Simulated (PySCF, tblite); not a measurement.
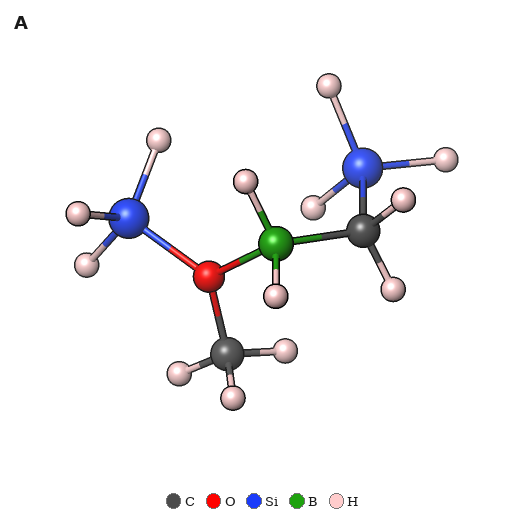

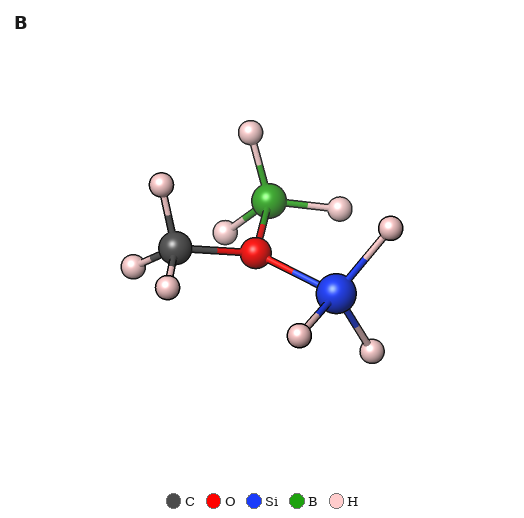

Two related species, optimised with GFN2-xTB; properties computed with PySCF 2.14.0. Both: charge 0, singlet.

**Identify both.**

A is C2H13BOSi2 (C[O+]([SiH3])[BH2-]C[SiH3]), B is CH9BOSi ([BH3-][O+](C)[SiH3]).

Compare them. With PBE0/pcSseg-1: dipole moment (D), HOMO–LUMO gap (eV), HOMO energy (Kohn–Sham orbital) (eV), shielding of B (ppm), Hirshfeld charge of B (e), IAO charge of B (e). With GFN2-xTB: mean B–H length (Å), mean B–O length (Å).

| quantity | A | B |
| --- | --- | --- |
| dipole moment (D) | 3.89 | 4.52 |
| HOMO–LUMO gap (eV) | 7.18 | 7.52 |
| HOMO energy (Kohn–Sham orbital) (eV) | −7.51 | −7.84 |
| shielding of B (ppm) | 97.1 | 103.6 |
| Hirshfeld charge of B (e) | 0.00 | −0.06 |
| IAO charge of B (e) | −0.13 | −0.31 |
| mean B–H length (Å) | 1.193 | 1.189 |
| mean B–O length (Å) | 1.652 | 1.636 |

Each is one conformer, and GFN2-xTB frequency runs at these geometries show minima.

The geometry is semi-empirical. Around B, Si such bond lengths and angles can be off by a tenth of an ångström or more and by several degrees, and values that hang on the shape move with them.

Wall time of the runs with 13 to 19 atoms in the input: PBE0/pcSseg-1 NMR shielding in PySCF (2 runs), 40 to 79 s each. They ran on one thread of Intel Xeon at 2.5 GHz. Each time covers all that its run computed. The hosts were shared, so the times are rough.
